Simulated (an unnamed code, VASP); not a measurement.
## Cross-check of SiC (honeycomb SiC, 2 layers, AB stacking) between VASP and the unnamed code

Aim: how closely do two programs agree when they are given the same cell, functional and k mesh? The cell is taken from a series of runs on this material, whose earlier steps may have relaxed or scaled it; both programs get it as it stands.

Calculated with the unnamed code; plane waves, with VASP 6.6.1 beside it; single point at PBE with D3(BJ).

**1. The structure**

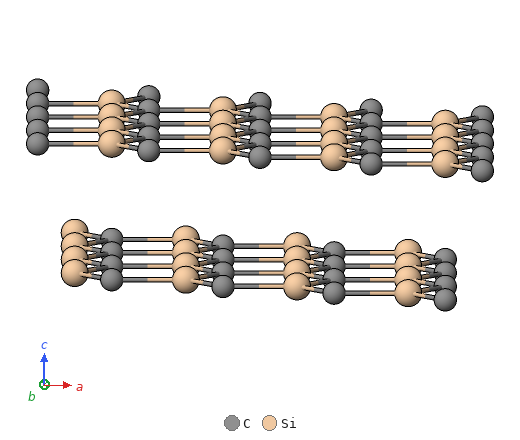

Start, viewed nearly edge on; carbon grey, silicon light orange. 4×4×1 cells are drawn. Bonds to atoms that aren't drawn are left out. Some periodic images of atoms are drawn too.

The cell holds 4 atoms: 2 C and 2 Si. Its edges and angles: a = 3.100 Å, b = 3.100 Å, c = 25.300 Å, α = 90.0°, β = 90.0°, γ = 120.0°. Vacuum lies along c.

Structure file:

```cif
data_structure
_symmetry_space_group_name_H-M 'P 1'
_symmetry_Int_Tables_number 1
_cell_length_a 3.1000
_cell_length_b 3.1000
_cell_length_c 25.3000
_cell_angle_alpha 90.000
_cell_angle_beta 90.000
_cell_angle_gamma 120.000
_cell_volume 210.56
loop_
_atom_site_label
_atom_site_type_symbol
_atom_site_fract_x
_atom_site_fract_y
_atom_site_fract_z
_atom_site_occupancy
C1 C 0.66667 0.33333 0.43478 1
C2 C 0.00000 0.00000 0.56522 1
Si3 Si 0.33333 0.66667 0.43478 1
Si4 Si 0.66667 0.33333 0.56522 1
```

**2. The unnamed code: relaxation, PBE with D3(BJ)**

The unnamed code runs on its default PAW (the set named soft_2) files.

This run makes the geometry at which the two programs are then compared.

Contents of input.yaml:

```yaml
crystal:
  lattice:
    - [3.1, 0.0, 0.0]
    - [-1.55, 2.6846787517, 0.0]
    - [0.0, 0.0, 25.3]
  atoms:
    - { symbol: C, position: [0.6666666667, 0.3333333333, 0.4347826087] }
    - { symbol: Si, position: [0.3333333333, 0.6666666667, 0.4347826087] }
    - { symbol: C, position: [0.0, 0.0, 0.5652173913] }
    - { symbol: Si, position: [0.6666666667, 0.3333333333, 0.5652173913] }
kpoints:
  mp_grid: { grid: [12, 12, 1] }
hamiltonian:
  xc: pbe
  dispersion: d3bj
scf:
  occupations: { method: fermi_dirac, width: 0.05 }
  convergence: { dr2_threshold: 1.0e-08 }
efield:
  axis: 3
  dipole_correction: true
  ramp_position: 0.97
  ramp_width: 0.04
relax:
  f_tol: 0.01
  cell: { fix: [c, alpha, beta] }
output:
  write_potential: true
  write_density: true
  volumetric_format: npy
```

The run is started by

```
> dft run input.yaml --threads 2 --pin off --max-ram 4096MiB --backend cpu --events-out ev --progress --plain --runs-dir out
```

Numbers of over 12 decimals in the logs are rounded to 6 here.

Output:

```text
Warning: relax.cell: scf.convergence.dr2_threshold = 1e-8 eV is looser than the 4e-10 eV advised for a relaxation that steers and ends on the stress (1e-10 eV for each atom of the cell: 4). What an SCF threshold leaves in a stress goes as its square root, and in the free energy as the threshold itself, and one threshold admits the most on a small cell: [figures from the program's tests cut] Set scf.convergence.dr2_threshold to 4e-10 eV or tighter. The threshold is an SCF's pass mark: one that does not reach it within its budget of iterations ends unconverged, or closes short of it on a stop that the run arms, and scf.convergence.dr2_threshold's page says what that costs each kind of run
Engine: dft, aarch64-unknown-linux-gnu
Pseudopotentials: kind: paw
Pseudopotential: C, paw, valence charge 4, recommended cutoff 420 eV (normal), C.paw
Pseudopotential: Si, paw, valence charge 4, recommended cutoff 420 eV (normal), Si.paw
Functional definition: PBE
  parameter kappa = 0.804
  parameter beta = 0.066725
  exchange = pbe_x(kappa = kappa, mu = beta*pi^2/3)
  correlation = pbe_c(beta = beta)
Crystal: 4 atoms, lattice volume = 210.559 Å³
Basis set: ecut = 420 eV, 4093 PW (Γ), exchange–correlation on 48×48×360 points (8 copies of the dense FFT grid, shifted against one another)
Bands: 12, of which v1, the nominal top of the filled ones, is band 8 counted from 1 (7 counted from 0)
Symmetry: 6 space group operations
Space group: P3m1 (ITA 156), of the structure as read, at distance tolerance 5.9e-5 Å
k-points: 19 of 144 (time reversal used)
Non-local potential: C, projectors of the file, l = 0: 2, l = 1: 2, l = 2: 1
Non-local potential: Si, projectors of the file, l = 0: 2, l = 1: 2, l = 2: 2
PAW form: soft (Blöchl's): semilocal exchange-correlation on the pseudo side does not see the compensation charge
PAW one-centre angular grid: C, 110 points (default); XC on 64 Gauss nodes
PAW one-centre angular grid: Si, 110 points (default); XC on 64 Gauss nodes
Initial density: superposition of atomic densities (neutral atoms: chi_scale 0, normalization atom), corrected by the library's trained network
Initial wavefunctions: pseudopotential atomic-orbital guess
Functional: x = pbe(κ = 0.804, μ = 0.219515), c = pbe(β = 0.066725)
SCF iter   1: F=—  HF=-1773.030165 eV  |F-HF|=—  |Δ(HF+E_count)|=         —  Δρ=1.57e-3  dr2=2.43e-2  ethr=1.77e-3  p=0.000 e·Å  D=7.25e-5 V/Å  ΔV_dip=-0.00 eV  dr2_dipole=4.17e-3  V_vac-E_F(+/−)=4.18/4.18 eV  ⟨swp⟩=8.7  Hψ=2051  notcnv=0
efield: sawtooth ramp at fractional position 0.9700 (set: `efield.ramp_position`, or a place that a band, a saddle search or an elastic batch's reference lends), width 0.0400; the density the first Hamiltonian is built on has a dipole p = 0.000 e·Å; the dipole correction subtracts the counter field D = 7.25e-5 V/Å, which shifts the + side's vacuum level by -0.00 eV against the − side's; the planar-averaged density in the ramp window peaks in size at 6.5e-7 e/Å³
preconditioner: auto → none  [insulator: Δε(μ)=2.232 eV  Ē_g=10.159 eV  σ=0.050 eV  W_gap=1.00  n_scr=14 (ndim 8)  ℏωp=10.2 eV  f_vac=0.687  D(μ)=0.00/eV (n_scr^D=0)  ε∞_Penn≈2.0]
SCF iter   2: F=—  HF=-1773.035393 eV  |F-HF|=—  |Δ(HF+E_count)|=   5.23e-3  Δρ=1.70e-3  dr2=4.36e-2  ethr=1.52e-4  p=-0.049 e·Å  D=-4.22e-2 V/Å  ΔV_dip=1.07 eV  dr2_dipole=1.13e-2  V_vac-E_F(+/−)=4.59/3.52 eV  ⟨swp⟩=3.6  Hψ=617  notcnv=0
SCF iter   3: F=—  HF=-1773.026271 eV  |F-HF|=—  |Δ(HF+E_count)|=   9.12e-3  Δρ=5.01e-4  dr2=1.87e-3  ethr=1.52e-4  p=-0.013 e·Å  D=-1.11e-2 V/Å  ΔV_dip=0.28 eV  dr2_dipole=4.22e-4  V_vac-E_F(+/−)=4.18/3.90 eV  ⟨swp⟩=3.1  Hψ=583  notcnv=0
SCF iter   4: F=—  HF=-1773.026356 eV  |F-HF|=—  |Δ(HF+E_count)|=   8.54e-5  Δρ=2.35e-4  dr2=3.68e-4  ethr=1.17e-5  p=-0.020 e·Å  D=-1.71e-2 V/Å  ΔV_dip=0.43 eV  dr2_dipole=1.13e-6  V_vac-E_F(+/−)=4.18/3.75 eV  ⟨swp⟩=2.7  Hψ=441  notcnv=0
SCF iter   5: F=—  HF=-1773.026367 eV  |F-HF|=—  |Δ(HF+E_count)|=   1.05e-5  Δρ=9.69e-5  dr2=2.11e-5  ethr=2.30e-6  p=-0.019 e·Å  D=-1.67e-2 V/Å  ΔV_dip=0.42 eV  dr2_dipole=2.23e-7  V_vac-E_F(+/−)=4.18/3.76 eV  ⟨swp⟩=2.1  Hψ=352  notcnv=0
SCF iter   6: F=—  HF=-1773.026382 eV  |F-HF|=—  |Δ(HF+E_count)|=   1.56e-5  Δρ=3.98e-5  dr2=2.94e-6  ethr=1.32e-7  p=-0.020 e·Å  D=-1.68e-2 V/Å  ΔV_dip=0.42 eV  dr2_dipole=1.13e-10  V_vac-E_F(+/−)=4.17/3.75 eV  ⟨swp⟩=2.1  Hψ=358  notcnv=0
SCF iter   7: F=—  HF=-1773.026395 eV  |F-HF|=—  |Δ(HF+E_count)|=   1.33e-5  Δρ=1.18e-5  dr2=2.32e-7  ethr=1.84e-8  p=-0.020 e·Å  D=-1.68e-2 V/Å  ΔV_dip=0.43 eV  dr2_dipole=1.34e-8  V_vac-E_F(+/−)=4.17/3.75 eV  ⟨swp⟩=2.4  Hψ=376  notcnv=0
[...]
SCF iter   5: F=—  HF=-1773.032887 eV  |F-HF|=—  |Δ(HF+E_count)|=   4.52e-6  Δρ=2.77e-5  dr2=1.81e-6  ethr=6.48e-8  p=-0.023 e·Å  D=-2.02e-2 V/Å  ΔV_dip=0.51 eV  dr2_dipole=1.56e-7  V_vac-E_F(+/−)=4.28/3.77 eV  ⟨swp⟩=1.9  Hψ=284  notcnv=0
SCF iter   6: F=—  HF=-1773.032898 eV  |F-HF|=—  |Δ(HF+E_count)|=   1.10e-5  Δρ=1.09e-5  dr2=1.37e-7  ethr=1.13e-8  p=-0.023 e·Å  D=-2.03e-2 V/Å  ΔV_dip=0.51 eV  dr2_dipole=7.20e-9  V_vac-E_F(+/−)=4.28/3.77 eV  ⟨swp⟩=2.7  Hψ=340  notcnv=0
[...]
Initial wavefunctions: pseudopotential atomic-orbital guess (no wavefunctions were taken with the density)
iter 1 solved again at ethr=1.22e-6 eV; its pass at ethr=3.10e-3 eV (dr2=1.96e-4 eV) is discarded
SCF iter   1: F=—  HF=-1773.032456 eV  |F-HF|=—  |Δ(HF+E_count)|=         —  Δρ=1.44e-5  dr2=7.84e-8  ethr=1.22e-6  p=-0.023 e·Å  D=-2.03e-2 V/Å  ΔV_dip=0.51 eV  dr2_dipole=8.56e-11  V_vac-E_F(+/−)=4.28/3.77 eV  ⟨swp⟩=3.3  Hψ=2742  notcnv=0
efield: sawtooth ramp at fractional position 0.9700 (set: `efield.ramp_position`, or a place that a band, a saddle search or an elastic batch's reference lends), width 0.0400; the density the first Hamiltonian is built on has a dipole p = -0.023 e·Å; the dipole correction subtracts the counter field D = -2.03e-2 V/Å, which shifts the + side's vacuum level by +0.51 eV against the − side's; the planar-averaged density in the ramp window peaks in size at 5.9e-8 e/Å³
eigensolver tolerance schedule: the retry pair's looser diagonalisation over-reported the residual by 2496.08 of it (diagonalisation noise at 67.09 of the residual, at the tolerance the schedule requests for it); recorded, not acted on — ethr = c·dr2/N_el stays at c = 1.0e-1
preconditioner: auto → none  [insulator: Δε(μ)=1.979 eV  Ē_g=10.219 eV  σ=0.050 eV  W_gap=1.00  n_scr=14 (ndim 8)  ℏωp=10.3 eV  f_vac=0.691  D(μ)=0.00/eV (n_scr^D=0)  ε∞_Penn≈2.0]
SCF iter   2: F=—  HF=-1773.032420 eV  |F-HF|=—  |Δ(HF+E_count)|=   3.65e-5  Δρ=7.25e-6  dr2=2.75e-8  ethr=4.90e-10  p=-0.023 e·Å  D=-2.03e-2 V/Å  ΔV_dip=0.51 eV  dr2_dipole=8.70e-11  V_vac-E_F(+/−)=4.28/3.77 eV  ⟨swp⟩=3.4  Hψ=526  notcnv=0
SCF iter   3: F=-1773.032420 eV  HF=-1773.032420 eV  |F-HF|=1.11e-8  |Δ(HF+E_count)|=   3.35e-8  Δρ=3.70e-6  dr2=5.35e-9  ethr=6.25e-11  p=-0.023 e·Å  D=-2.03e-2 V/Å  ΔV_dip=0.51 eV  dr2_dipole=2.40e-10  V_vac-E_F(+/−)=4.28/3.77 eV  ⟨swp⟩=13.2  Hψ=1916  notcnv=0
SCF 6 converged in 3 iterations: F = -1773.032420 eV  dr2 = 5.35e-9
relax step   6: F+E_penalty+E_count = -1773.03242002 eV  Δ(F+E_penalty+E_count) = +4.781e-4 eV  max|allowed force component| = 1.730e-3 eV/Å  Δτ_max = 0.0000 Å  P = -0.008 GPa  Ω = 209.162 Å³  fix = [c, alpha, beta]  reactions: c -0.001 GPa  stress off target by 1.13e-2 GPa on what of the cell is left free  SCF on the basis re-selected at this cell (its energy is not comparable with the rows above)  (3 SCF iters)
basis re-selected at this cell: Δ(F+E_penalty+E_count) = +4.781e-4 eV, ΔP = -0.004 GPa vs the last step (what re-selecting the basis moved, of the pressure what is left beyond the Pulay correction that the steps carried, after the strain that the cell walked since its last selection, with what the two solves' SCF thresholds leave and, on support functions, any second-order correction that the steps lacked; it is no m [...]
WARN: The output density's exchange-correlation potential varies sharply where the density is thin. Do not read a vacuum level from v_tot or v_xc, or from such a field of the output density. On a cell that repeats whose density bears no net charge and no dipole along the vacuum's axis use v_es (v_loc + v_h of the components); under efield.dipole_correction with no amplitude use v_es + v_field, which holds any externa [...]
SCF converged after 3 iterations
Free energy (F): -1773.032420 eV
Harris-Foulkes:  -1773.032420 eV  (|F-HF|=1.11e-8)
Internal energy: -1773.032420 eV  (E = F + TS)
E sigma→0 (E₀):  -1773.032420 eV
Fermi energy:    -1.101753 eV
Dipole field:    D = -0.020288 V/Å  (p = -0.023451 e·Å, saw-weighted, corrected)
Work function:   Φ+ = 4.2787 eV   Φ− = 3.7654 eV
Levels:          The Fermi level and band energies are counted from a zero that moves with the ramp; work functions are not
--- Per-component energies (eV) ---
  E_band       = -125.973749
  E_kinetic    = 264.162899
  E_local      = -7299.376709  (includes V_loc(G=0)·N_el)
  E_nonlocal   = 105.491642
  E_hartree    = 3517.842898
  E_xc         = -207.471554
  E_vxc        = -213.726565  (∫ρ·V_xc dr)
  E_paw        = -1224.103135  (= ΣΔE_a)
  E_vpaw       = -18.293457  (= ΣTr[D̂ρ^β])
  E_aug_tail   = 0.000029  (compensation charges beyond the density's cutoff)
  E_efield     = 0.000238  (sawtooth field / dipole correction)
  E_vefield    = 0.082602  (∫n·V_field dr)
  E_ewald      = 3071.154386
  E_disp       = -0.733113  (pairwise vdW)
  E_smearing   = -0.000000  (= −TS)
  E_closure    = 0.000000  (closes the sum)
  Σ components = -1773.032420   (vs F -1773.032420, Δ=0.00e0)
--- Forces (eV/Å), atoms counted from 1 ---
  atom   1  C      0.00000000     0.00000000    -0.00171275
  atom   2  Si     0.00000000    -0.00000000     0.00113228
  atom   3  C      0.00000000     0.00000000    -0.00112211
  atom   4  Si     0.00000000    -0.00000000     0.00173902
  max |Σ_I F_I| component: 3.64e-5 eV/Å
--- Stress (GPa, compression-positive) ---
       -0.011334       0.000000       0.000000
        0.000000      -0.011334      -0.000000
        0.000000      -0.000000      -0.000511
  P = ⅓ Tr σ = -0.0077 GPa (-0.077 kbar)
--- Band table (eV; the first three rows and the last of 19) ---
  k-point 0: bands = [... 4 lower, -3.8177, -3.8177, -3.3103, -3.3103, 0.8042, 2.1062, 2.7654, 3.2526]
  k-point 1: bands = [... 4 lower, -4.3104, -3.9552, -3.8063, -3.4459, 1.0061, 2.2579, 2.9174, 3.4023]
  k-point 2: bands = [... 4 lower, -5.0181, -4.4760, -4.2955, -3.7822, 1.4419, 2.6004, 3.2179, 3.5750]
  k-point 18: bands = [... 4 lower, -8.1584, -7.6904, -2.7408, -2.0791, -0.1002, 0.8486, 4.1662, 4.6503]
--- Relaxed structure (5 steps of the walk, 4 accepted, 1 SCFs on fresh bases) ---
  F+E_penalty+E_count = -1773.03242002 eV   max|allowed force component| = 1.730e-3 eV/Å   (the final SCF, on the basis selected at the relaxed cell)
  cell:  # Å, volume = 209.1617 Å³
    - [3.089694, -3.8140149960938307e-19, 0]
    - [-1.544847, 2.675753, 0]
    - [0, 0, 25.3]
  atoms:
    - { symbol: C, position: [0.666667, 0.333333, 0.435675] }
    - { symbol: Si, position: [0.333333, 0.666667, 0.436388] }
    - { symbol: C, position: [-2.3780303158897016e-17, -1.850371707600888e-17, 0.564499] }
    - { symbol: Si, position: [0.666667, 0.333333, 0.563438] }
```

Run time: 14 s. Hardware: 2 threads of Arm Neoverse V1, shared host; peak memory 0.45 GiB.

In the SCF lines HF is the Harris–Foulkes energy and dr2 the Hartree energy of the density residual, in eV; the loop may stop once dr2 is under the threshold and the program's other checks hold. Hψ counts applications of the Hamiltonian.

[end of part 1 of 2]

[Lines on the potential files, build, host, timing and source positions are cut from VASP's logs without a mark.]

[Logs are printed without paths, hosts, clocks, repeated set-up lines and the standing remarks that a program may print on its own settings, such as how far it seeks lower states.]

[Hosts, paths, dates, database ids (printed as entryN), source tags and the programs' standing remarks are cut or masked in the printed files.]
